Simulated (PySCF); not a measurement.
C$_{4}$H$_{11}$AlOS

```xyz
18

C     2.4996    0.9424   -0.3567
O     2.3495   -0.2517    0.3840
C     1.2162   -0.9635    0.1042
S    -0.2870   -0.1724    0.8762
C    -1.6549   -1.0997    0.0763
C    -2.5104   -0.0874   -0.7044
Al   -1.0023    1.2115   -1.0863
H     3.3789    1.4403    0.0449
H     1.6210    1.5974   -0.2454
H     2.6455    0.7250   -1.4199
H     1.0111   -1.0463   -0.9725
H     1.3171   -1.9474    0.5644
H    -2.1873   -1.6229    0.8721
H    -1.1932   -1.8363   -0.5813
H    -3.1186   -0.6296   -1.4384
H    -3.2328    0.3582    0.0016
H     0.0033    0.7619   -2.1927
H    -0.8644    2.6268   -0.4677
```

Geometry: GFN2-xTB.

Computed with PySCF, PBE0/def2-SVPD, SCF density, gas phase.

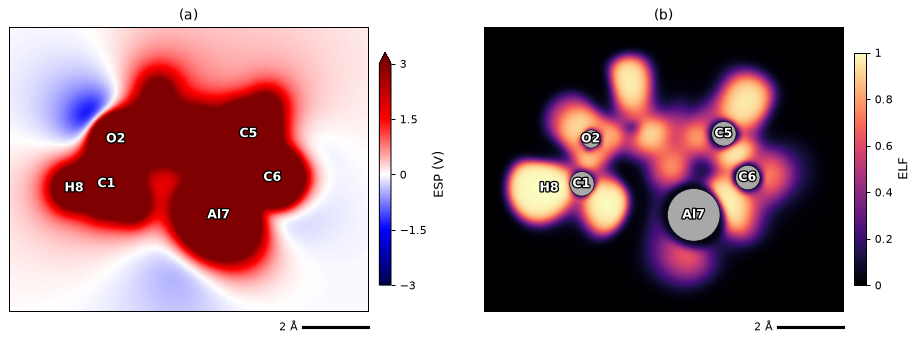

Figure 1. (a) molecular electrostatic potential; (b) electron localisation function on the plane of atoms C5, C6 and Al7. Grey discs cover the atomic cores in the ELF map.

> What do the fields say about this system?

Atoms in the plane: C, O, Al and H.
C–C (1.54 Å): the ELF peaks at about 0.95 between the atoms, as expected for a covalent bond.
C–Al (2.03 Å): the ELF peaks at about 0.95 between the atoms; a shared but strongly polarised pair.
C–H (1.09 Å): the ELF climbs to about 1 towards the hydrogen, as it does in any bond to H (a covalent bond by its length).
C–O (1.41 Å): the ELF peaks at about 0.90 between the atoms; a shared but strongly polarised pair.
The ELF also peaks beside O2, away from the bonds: lone-pair regions.
In this plane, outside the dense part of the molecule, the potential is most negative (−1.3 V) near O2.

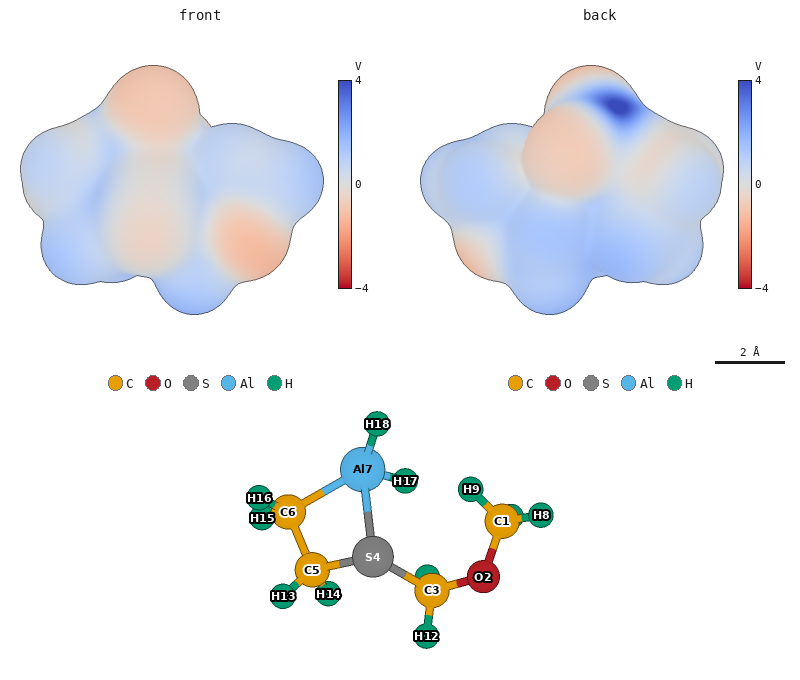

Figure 2. The electrostatic potential painted on the density surface at 0.004 e/bohr³, seen from the front and from behind; red is negative and blue positive. The bare structure is drawn below in the same view.

> Describe the electrostatic potential map.

The most negative region (about −1.2 V, or −28 kcal/mol for a unit charge) lies over O2, the most positive (about +3.7 V, or +85 kcal/mol for a unit charge) over Al7. O2 is a likely acceptor of a hydrogen bond.

Time and hardware: the TDDFT PBE0/def2-SVPD run behind this (18 atoms in its input) took 1.8 min of wall time on one thread of Arm Neoverse N1, with a peak memory of 1.1 GiB. The host was shared with other jobs.
